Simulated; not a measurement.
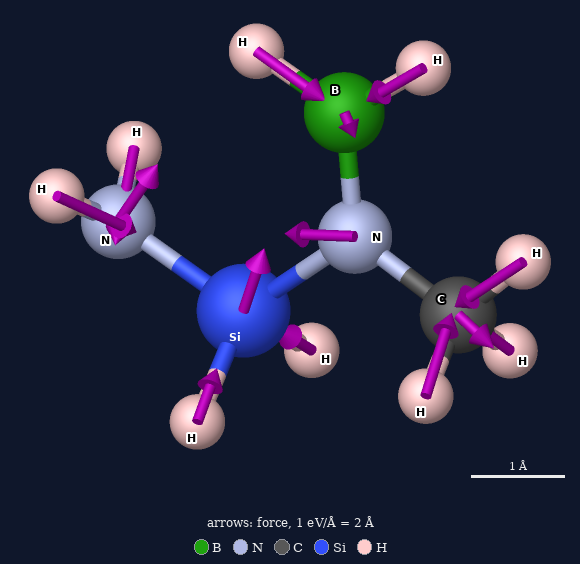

Starting geometry of CH$_{9}$BN$_{2}$Si with the computed forces as purple arrows. The picture is a ball-and-stick view, seen at a tilt.

The start comes from PBE-D4/def2-SVP.

All numbers below come from RKS PBE0-D4/def2-TZVP.

The input:
```yaml
crystal:
  periodic: [false, false, false]
  atoms:
    - {symbol: B, position_ang: [1.256681, 1.012626, -0.374374]}
    - {symbol: N, position_ang: [0.411498, 0.179758, 0.378514]}
    - {symbol: C, position_ang: [0.635798, -0.084037, 1.802261]}
    - {symbol: Si, position_ang: [-1.019575, -0.654131, -0.329117]}
    - {symbol: N, position_ang: [-1.337179, -0.332292, -1.999928]}
    - {symbol: H, position_ang: [2.212876, 1.542064, 0.169315]}
    - {symbol: H, position_ang: [1.027663, 1.196113, -1.558201]}
    - {symbol: H, position_ang: [0.769785, -1.171297, 1.998346]}
    - {symbol: H, position_ang: [1.543578, 0.444132, 2.152317]}
    - {symbol: H, position_ang: [-0.224931, 0.258024, 2.418839]}
    - {symbol: H, position_ang: [-2.211267, -0.220996, 0.481852]}
    - {symbol: H, position_ang: [-0.786726, -2.131489, -0.160984]}
    - {symbol: H, position_ang: [-0.667034, -0.683896, -2.690351]}
    - {symbol: H, position_ang: [-1.623867, 0.616322, -2.259488]}
basis:
  gaussian: {orbitals: def2-TZVP}
hamiltonian: {xc: pbe0, dispersion: d4}
relax: {f_tol: 0.005, max_steps: 150}
```

Run as
```bash
dft run in.yaml --threads 4 --pin off --events-out ev --progress --plain --max-ram 10444MiB
```

Question: What follows when this structure is relaxed?

Answer: It isn't relaxed: the largest force vector, on H atoms, is 0.67 eV/Å. The final displacements follow the starting forces only in part (cosine between the two patterns 0.47). The largest move after the best rigid fit is that of H13, 0.072 Å. Largest moves by element: H 0.072 Å, N 0.041 Å, Si 0.040 Å, C 0.031 Å, B 0.025 Å. Some distances before and after: N2–Si4 1.801 → 1.761 Å, Si4–N5 1.731 → 1.703 Å, B1–H6 1.221 → 1.201 Å, Si4–H11 1.505 → 1.486 Å. Among the angles between lasting bonds that change: Si4–N5–H13 117.8° → 120.0°. After 10 accepted moves (12 points after the start) the energy has fallen by 1.81 kcal/mol. The largest force component goes from 0.62 to 0.0028 eV/Å. The line search rejected the trial steps at points 3, 6 of the run, counted from 0. Cost: 42 s on 4 threads of Arm Neoverse V2, with other jobs on the host.
